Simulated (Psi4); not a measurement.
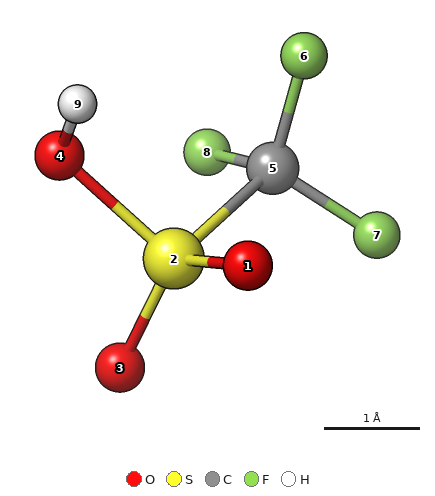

*The structure (ball-and-stick view, seen at a tilt; atoms are numbered from 1 in the order of the input).*

Bond lengths as drawn: C–F 1.32 to 1.33 Å, C–S 1.89 Å, H–O 0.97 Å and O–S 1.45 to 1.63 Å.

Single-point calculation, with input and output: CHF₃O₃S (charge −1)

- system: CHF₃O₃S, charge −1, multiplicity 2
- method: B3LYP/def2-SVPD, UKS (Psi4 1.11)

The geometry was optimised with B3LYP/def2-SVPD.

### Input file (chf3o3s.in)
```
memory 1.6 GB

molecule mol {
  -1 2
  O      1.499260    -0.595779     1.014682
  S      0.306495    -0.792437     0.199163
  O      0.128172    -1.882133    -0.739847
  O     -1.005292    -0.770798     1.170483
  C      0.000897     0.821462    -0.743860
  F     -0.093803     1.823855     0.126288
  F      1.028462     1.028292    -1.555325
  F     -1.119076     0.730093    -1.443988
  H     -0.756441    -0.394791     2.032750
  symmetry c1
}

set {
  basis     def2-SVPD
  reference uks
}

e = energy("b3lyp")
print_variables()
```

Machine: 1 thread of Intel Xeon (Granite Rapids), 64 GiB of memory available, shared host.

Launch command:
```bash
psi4 -n 1 chf3o3s.in chf3o3s.out
```

### Output
```
Psi4 1.11 release

   => Loading Basis Set <=

    Name: DEF2-SVPD
    Role: ORBITAL
    Keyword: BASIS

         ---------------------------------------------------------
                                   SCF
                              UKS Reference
                        1 Threads,   1525 MiB Core
         ---------------------------------------------------------

  ==> Geometry <==

    Molecular point group: c1
    Full point group: C1

    Geometry (in Angstrom), charge = -1, multiplicity = 2:

       Center              X                  Y                   Z               Mass
    ------------   -----------------  -----------------  -----------------  -----------------
         O            1.395931465790    -0.597231470478     1.227906802426    15.994914619570
         S            0.203166465790    -0.793889470478     0.412387802426    31.972071174400
         O            0.024843465790    -1.883585470478    -0.526622197574    15.994914619570
         O           -1.108620534210    -0.772250470478     1.383707802426    15.994914619570
         C           -0.102431534210     0.820009529522    -0.530635197574    12.000000000000
         F           -0.197131534210     1.822402529522     0.339512802426    18.998403162730
         F            0.925133465790     1.026839529522    -1.342100197574    18.998403162730
         F           -1.222404534210     0.728640529522    -1.230763197574    18.998403162730
         H           -0.859769534210    -0.396243470478     2.245974802426     1.007825032230

  Running in c1 symmetry.

  Rotational constants: A =      0.08607  B =      0.05088  C =      0.05057 [cm^-1]
  Rotational constants: A =   2580.19886  B =   1525.35122  C =   1516.09442 [MHz]
  Nuclear repulsion =  561.824028626045902

  Charge       = -1
  Multiplicity = 2
  Electrons    = 75
  Nalpha       = 38
  Nbeta        = 37

  ==> Algorithm <==

  SCF Algorithm Type is DF.
  DIIS enabled.
  MOM disabled.
  Fractional occupation disabled.
  Guess Type is SAD.
  Energy threshold   = 1.00e-06
  Density threshold  = 1.00e-06
  Integral threshold = 1.00e-12

  ==> Primary Basis <==

  Basis Set: DEF2-SVPD
    Blend: DEF2-SVPD
    Number of shells: 77
    Number of basis functions: 193
    Number of Cartesian functions: 209
    Spherical Harmonics?: true
    Max angular momentum: 2

  ==> DFT Potential <==

   => LibXC <=

    Version 7.1.2

   => Composite Functional: B3LYP <=

    B3LYP Hyb-GGA Exchange-Correlation Functional

    Deriv               =              1
    GGA                 =           TRUE
    Meta                =          FALSE

    Exchange Hybrid     =           TRUE
    MP2 Hybrid          =          FALSE

   => Exchange Functionals <=

    0.0800   Slater exchange
    0.7200         Becke 88

   => Exact (HF) Exchange <=

    0.2000               HF

   => Correlation Functionals <=

    0.1900   Vosko, Wilk & Nusair (VWN5_RPA)
    0.8100   Lee, Yang & Parr

   => LibXC Density Thresholds  <==

    XC_HYB_GGA_XC_B3LYP:  1.00E-15

   => Molecular Quadrature <=

    Radial Scheme          =       TREUTLER
    Pruning Scheme         =           NONE
    Nuclear Scheme         =       TREUTLER

    Blocking Scheme        =         OCTREE
    BS radius alpha        =              1
    Pruning alpha          =              1
    Radial Points          =             75
    Spherical Points       =            302
    Total Points           =         194368
    Total Blocks           =           1508
    Max Points             =            256
    Max Functions          =            188
    Weights Tolerance      =       1.00E-15

   => Loading Basis Set <=

    Name: (DEF2-SVPD AUX)
    Role: JKFIT
    Keyword: DF_BASIS_SCF

  ==> Integral Setup <==

  DFHelper Memory: AOs need 0.197 GiB; user supplied 0.237 GiB.
  SCF_SUBTYPE=INCORE selected. In-core MEM_DF algorithm will be used.
  Using in-core AOs.

  ==> MemDFJK: Density-Fitted J/K Matrices <==

    J tasked:                   Yes
    K tasked:                   Yes
    wK tasked:                   No
    Memory [MiB]:               242
    Algorithm:                 Core
    Schwarz Cutoff:           1E-12
    Mask sparsity (%):       1.8041
    Fitting Condition:        1E-10

   => Auxiliary Basis Set <=

  Basis Set: (DEF2-SVPD AUX)
    Blend: DEF2-UNIVERSAL-JKFIT
    Number of shells: 219
    Number of basis functions: 683
    Number of Cartesian functions: 822
    Spherical Harmonics?: true
    Max angular momentum: 4

  Cached 100.0% of DFT collocation blocks in 0.881 [GiB].

  Minimum eigenvalue in the overlap matrix is 1.7848945764E-04.
  Reciprocal condition number of the overlap matrix is 1.7212621541E-05.
    Using symmetric orthogonalization.

  ==> Pre-Iterations <==

  SCF Guess: Superposition of Atomic Densities via on-the-fly atomic UHF (no occupation information).

   -------------------------
    Irrep   Nso     Nmo
   -------------------------
     A        193     193
   -------------------------
    Total     193     193
   -------------------------

  ==> Iterations <==

                           Total Energy        Delta E     RMS |[F,P]|

   @DF-UKS iter SAD:  -961.76386484238401   -9.61764e+02   0.00000e+00
   @DF-UKS iter   1:  -960.86089925489887    9.02966e-01   6.48333e-03 ADIIS/DIIS
   @DF-UKS iter   2:  -958.58118280792337    2.27972e+00   1.33915e-02 ADIIS/DIIS
   @DF-UKS iter   3:  -961.45961455408701   -2.87843e+00   1.50332e-03 ADIIS/DIIS
   @DF-UKS iter   4:  -961.48079600536835   -2.11815e-02   1.04125e-03 ADIIS/DIIS
   @DF-UKS iter   5:  -961.49537532852003   -1.45793e-02   4.03538e-04 ADIIS/DIIS
   @DF-UKS iter   6:  -961.49785607554520   -2.48075e-03   1.11834e-04 ADIIS/DIIS
   @DF-UKS iter   7:  -961.49816127259669   -3.05197e-04   4.09727e-05 DIIS
   @DF-UKS iter   8:  -961.49818859932270   -2.73267e-05   3.65979e-05 DIIS
   @DF-UKS iter   9:  -961.49821218068814   -2.35814e-05   9.52974e-06 DIIS
   @DF-UKS iter  10:  -961.49821433466036   -2.15397e-06   3.79775e-06 DIIS
   @DF-UKS iter  11:  -961.49821475475915   -4.20099e-07   1.00457e-06 DIIS
   @DF-UKS iter  12:  -961.49821482238804   -6.76289e-08   5.84488e-07 DIIS
  Energy and wave function converged.

  ==> Post-Iterations <==

   Electrons on quadrature grid:
      Nalpha   =   37.9999904874 ; deviation = -9.513e-06
      Nbeta    =   36.9999999686 ; deviation = -3.139e-08
      Ntotal   =   74.9999904561 ; deviation = -9.544e-06

   @Spin Contamination Metric:   4.902066710E-04
   @S^2 Expected:                7.500000000E-01
   @S^2 Observed:                7.504902067E-01
   @S   Expected:                5.000000000E-01
   @S   Observed:                5.000000000E-01

    Orbital Energies [Eh]
    ---------------------

    Alpha Occupied:

       1A    -88.975458     2A    -24.644337     3A    -24.641436
       4A    -24.635987     5A    -19.044323     6A    -19.023637
       7A    -19.021067     8A    -10.341406     9A     -8.031118
      10A     -6.000325    11A     -5.999199    12A     -5.998285
      13A     -1.217385    14A     -1.129413    15A     -1.122987
      16A     -1.011572    17A     -0.893197    18A     -0.885787
      19A     -0.629498    20A     -0.554976    21A     -0.512276
      22A     -0.507804    23A     -0.479952    24A     -0.401902
      25A     -0.386059    26A     -0.382751    27A     -0.357518
      28A     -0.352920    29A     -0.349731    30A     -0.341040
      31A     -0.324763    32A     -0.304479    33A     -0.241547
      34A     -0.218025    35A     -0.215645    36A     -0.201812
      37A     -0.192574    38A      0.079624

    Alpha Virtual:

      39A      0.131462    40A      0.137557    41A      0.150022
      42A      0.169708    43A      0.172974    44A      0.189951
      45A      0.197730    46A      0.202085    47A      0.208024
      48A      0.216491    49A      0.222236    50A      0.226589
      51A      0.269824    52A      0.270061    53A      0.273593
      54A      0.280729    55A      0.285661    56A      0.293409
      57A      0.299626    58A      0.315434    59A      0.319088
      60A      0.331142    61A      0.339394    62A      0.354129
      63A      0.359377    64A      0.366553    65A      0.371999
      66A      0.376807    67A      0.381093    68A      0.390610
      69A      0.413959    70A      0.422984    71A      0.445065
      72A      0.453433    73A      0.458481    74A      0.473365
      75A      0.490947    76A      0.493982    77A      0.519389
      78A      0.525060    79A      0.531293    80A      0.548771
      81A      0.560434    82A      0.587225    83A      0.596842
      84A      0.620500    85A      0.632290    86A      0.643843
      87A      0.652321    88A      0.660819    89A      0.677526
      90A      0.680118    91A      0.697929    92A      0.734791
      93A      0.737563    94A      0.751732    95A      0.755572
      96A      0.759921    97A      0.778772    98A      0.782971
      99A      0.791893   100A      0.807070   101A      0.818920
     102A      0.819595   103A      0.844483   104A      0.861100
     105A      0.874543   106A      0.881403   107A      0.892725
     108A      0.910504   109A      0.925900   110A      0.938157
     111A      0.947262   112A      0.966545   113A      0.973215
     114A      0.995976   115A      1.014414   116A      1.043318
     117A      1.055972   118A      1.078686   119A      1.113577
     120A      1.149190   121A      1.159174   122A      1.165527
     123A      1.183796   124A      1.198007   125A      1.224892
     126A      1.244553   127A      1.280943   128A      1.295654
     129A      1.365919   130A      1.402949   131A      1.446348
     132A      1.519247   133A      1.542942   134A      1.606145
     135A      1.661059   136A      1.670462   137A      1.698665
     138A      1.721491   139A      1.748560   140A      1.762309
     141A      1.764807   142A      1.820117   143A      1.836518
     144A      1.875519   145A      1.929634   146A      1.930488
     147A      1.990090   148A      2.041681   149A      2.055640
     150A      2.070242   151A      2.115033   152A      2.130254
     153A      2.152233   154A      2.215583   155A      2.218483
     156A      2.232207   157A      2.236054   158A      2.273333
     159A      2.286020   160A      2.437011   161A      2.455701
     162A      2.501926   163A      2.525698   164A      2.959757
     165A      2.977644   166A      2.979823   167A      2.985263
     168A      3.001660   169A      3.013905   170A      3.021890
     171A      3.046947   172A      3.117308   173A      3.148263
     174A      3.187593   175A      3.263253   176A      3.346074
     177A      3.425350   178A      3.430640   179A      3.448380
     180A      3.451522   181A      3.466108   182A      3.504284
     183A      3.507070   184A      3.510325   185A      3.563373
     186A      3.608771   187A      3.672546   188A      3.786245
     189A      3.789456   190A      3.909106   191A      4.002963
     192A      4.108246   193A      4.110705

    Beta Occupied:

       1A    -88.974884     2A    -24.644222     3A    -24.641347
       4A    -24.635846     5A    -19.040776     6A    -19.022475
       7A    -19.019981     8A    -10.339759     9A     -8.030294
      10A     -5.999476    11A     -5.998682    12A     -5.997760
      13A     -1.216805    14A     -1.129160    15A     -1.122734
      16A     -1.007760    17A     -0.888238    18A     -0.881170
      19A     -0.626861    20A     -0.552532    21A     -0.511545
      22A     -0.507081    23A     -0.476214    24A     -0.400658
      25A     -0.385814    26A     -0.382226    27A     -0.356707
      28A     -0.351907    29A     -0.348864    30A     -0.340177
      31A     -0.324577    32A     -0.302043    33A     -0.239119
      34A     -0.214860    35A     -0.213182    36A     -0.199306
      37A     -0.190494

    Beta Virtual:

      38A      0.122574    39A      0.137390    40A      0.142318
      41A      0.153669    42A      0.174050    43A      0.182021
      44A      0.197038    45A      0.202642    46A      0.204816
      47A      0.212841    48A      0.221070    49A      0.225477
      50A      0.229431    51A      0.273159    52A      0.274941
      53A      0.276891    54A      0.283419    55A      0.286852
      56A      0.293353    57A      0.303514    58A      0.317487
      59A      0.320870    60A      0.334604    61A      0.342534
      62A      0.354797    63A      0.362041    64A      0.369003
      65A      0.373135    66A      0.378211    67A      0.381051
      68A      0.392458    69A      0.417042    70A      0.425614
      71A      0.446165    72A      0.455839    73A      0.460066
      74A      0.475907    75A      0.492381    76A      0.499295
      77A      0.520617    78A      0.528053    79A      0.541229
      80A      0.553265    81A      0.562682    82A      0.592484
      83A      0.602534    84A      0.622922    85A      0.634252
      86A      0.644656    87A      0.654844    88A      0.663437
      89A      0.678893    90A      0.680977    91A      0.699334
      92A      0.736022    93A      0.737660    94A      0.752898
      95A      0.758304    96A      0.761115    97A      0.780150
      98A      0.783827    99A      0.793059   100A      0.807500
     101A      0.819615   102A      0.822513   103A      0.846128
     104A      0.862003   105A      0.875418   106A      0.882145
     107A      0.893320   108A      0.910869   109A      0.926378
     110A      0.938926   111A      0.947902   112A      0.966864
     113A      0.974178   114A      0.997408   115A      1.016154
     116A      1.044694   117A      1.058094   118A      1.078726
     119A      1.115062   120A      1.151428   121A      1.159457
     122A      1.166847   123A      1.184231   124A      1.199635
     125A      1.227496   126A      1.246109   127A      1.285436
     128A      1.297268   129A      1.367357   130A      1.406545
     131A      1.448213   132A      1.520231   133A      1.544023
     134A      1.606770   135A      1.662025   136A      1.671771
     137A      1.699309   138A      1.722408   139A      1.749795
     140A      1.762772   141A      1.765826   142A      1.819907
     143A      1.838441   144A      1.876046   145A      1.929381
     146A      1.930907   147A      1.992363   148A      2.044301
     149A      2.056495   150A      2.070516   151A      2.116994
     152A      2.132773   153A      2.154399   154A      2.216734
     155A      2.219327   156A      2.234059   157A      2.237694
     158A      2.276965   159A      2.289927   160A      2.439771
     161A      2.464283   162A      2.502690   163A      2.527403
     164A      2.962065   165A      2.979045   166A      2.981248
     167A      2.986865   168A      3.002570   169A      3.016158
     170A      3.022959   171A      3.049593   172A      3.118927
     173A      3.152770   174A      3.191376   175A      3.266207
     176A      3.346000   177A      3.425469   178A      3.430771
     179A      3.448637   180A      3.451692   181A      3.466274
     182A      3.504597   183A      3.507286   184A      3.510591
     185A      3.564961   186A      3.609333   187A      3.674041
     188A      3.786625   189A      3.790078   190A      3.909556
     191A      4.009842   192A      4.108848   193A      4.111408

    Final Occupation by Irrep:
              A
    DOCC [    37 ]
    SOCC [     1 ]
    NA   [    38 ]
    NB   [    37 ]

  @DF-UKS Final Energy:  -961.49821482238804

   => Energetics <=

    Nuclear Repulsion Energy =            561.8240286260459015
    One-Electron Energy =               -2456.3337949120227677
    Two-Electron Energy =                1004.7144334464229587
    DFT Exchange-Correlation Energy =     -71.7028819828340858
    Empirical Dispersion Energy =           0.0000000000000000
    VV10 Nonlocal Energy =                  0.0000000000000000
    Total Energy =                       -961.4982148223880358

  UHF NO Occupations:
  HONO-2 :   36  A 1.9999453
  HONO-1 :   37  A 1.9998842
  HONO-0 :   38  A 1.0000000
  LUNO+0 :   39  A 0.0001158
  LUNO+1 :   40  A 0.0000547
  LUNO+2 :   41  A 0.0000320
  LUNO+3 :   42  A 0.0000108

Computation Completed

Properties will be evaluated at   0.000000,   0.000000,   0.000000 [a0]

Properties computed using the SCF density matrix

 Multipole Moments:

 ------------------------------------------------------------------------------------
     Multipole            Electronic (a.u.)      Nuclear  (a.u.)        Total (a.u.)
 ------------------------------------------------------------------------------------

 L = 1.  Multiply by 2.5417464519 to convert [e a0] to [Debye]
 Dipole X            :          0.8048711           -0.3327496            0.4721214
 Dipole Y            :          5.1644551           -3.7832578            1.3811973
 Dipole Z            :         -6.7779555            4.2332745           -2.5446810
 Magnitude           :                                                    2.9335995

 ------------------------------------------------------------------------------------

	total time  =         25 seconds =       0.42 minutes

  Variable Map:
  ----------------------------------------------------------------------------
  "CURRENT ENERGY"              =>    -961.498214822388
  "CURRENT REFERENCE ENERGY"    =>    -961.498214822388
  "DD SOLVATION ENERGY"         =>       0.000000000000
  "DFT FUNCTIONAL TOTAL ENERGY" =>    -961.498214822388
  "DFT TOTAL ENERGY"            =>    -961.498214822388
  "DFT VV10 ENERGY"             =>       0.000000000000
  "DFT XC ENERGY"               =>     -71.702881982834
  "GRID ELECTRONS ALPHA"        =>      37.999990487446
  "GRID ELECTRONS BETA"         =>      36.999999968607
  "GRID ELECTRONS TOTAL"        =>      74.999990456052
  "NUCLEAR REPULSION ENERGY"    =>     561.824028626046
  "ONE-ELECTRON ENERGY"         =>   -2456.333794912023
  "PCM POLARIZATION ENERGY"     =>       0.000000000000
  "PE ENERGY"                   =>       0.000000000000
  "SCF ITERATION ENERGY"        =>    -961.498214822388
  "SCF ITERATIONS"              =>      12.000000000000
  "SCF TOTAL ENERGY"            =>    -961.498214822388
  "TWO-ELECTRON ENERGY"         =>    1004.714433446423
  "XC GRID RADIAL POINTS"       =>      75.000000000000
  "XC GRID SPHERICAL POINTS"    =>     302.000000000000
  "XC GRID TOTAL POINTS"        =>  194368.000000000000

  Array Variable Map:
  ----------------------------------------------------------------------------
  "CURRENT DIPOLE"              =>       0.472121404781 ... -2.544680976551 1 by 3
  "SCF DIPOLE"                  =>       0.472121404781 ... -2.544680976551 1 by 3
  "SCF TOTAL ENERGIES"          =>    -961.763864842384 ... -961.498214822388 1 by 13

    Psi4 run time: 0:00:24.94
```

### Summary

| quantity | value |
| --- | --- |
| outcome | converged |
| total energy | −961.498215 hartree |
| basis functions | 193 |
| ⟨S²⟩ | 0.750 |
| wall time | 26 s |
| peak memory | 1.3 GiB |

### Notes

Further notes kept with the run: unbound anion.
